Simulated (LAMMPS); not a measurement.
# From melt to solid: Mg₃ZrFe₂P₂₆O₇₃ glass

105 atoms are held at 4000 K as a melt and then, over the shaded 370 ps, cooled to 300 K at 10 K/ps at fixed volume, with the pair potential of Pedone and co-workers (2006) in LAMMPS; after 10 ps more at zero pressure the cell has 2.62 g/cm³. Dots are single snapshots, and so few atoms make the temperature jump about.

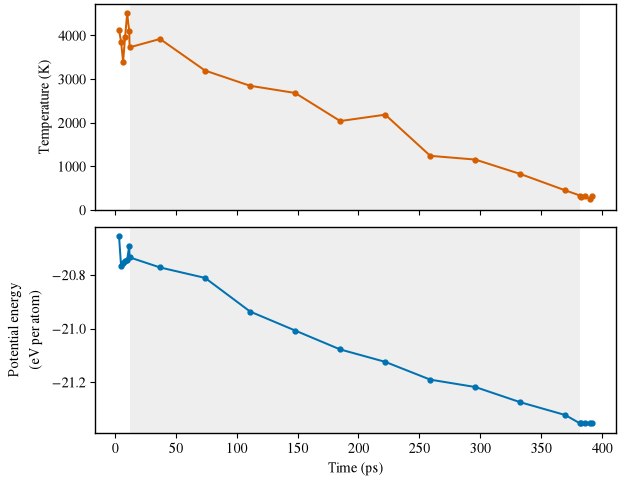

From the melt to the end the potential energy falls by 0.61 eV per atom. Atoms that swing about fixed places lose 3/2 k_B of it for each kelvin, 0.47 eV from the mean 3929 K of the melt to 299 K; the other 0.14 eV goes with the change of structure, and with the wider swings of a melt. 10 K/ps is 1 × 10¹³ K/s, far faster than a real melt is cooled.

Values given without a source come from calculations.

Measured cost: 81 s on 1 thread of Intel Xeon Platinum 8488C (Sapphire Rapids), shared host (LAMMPS, preparing the cell, Mg3ZrFe2P26O73, 105 atoms).
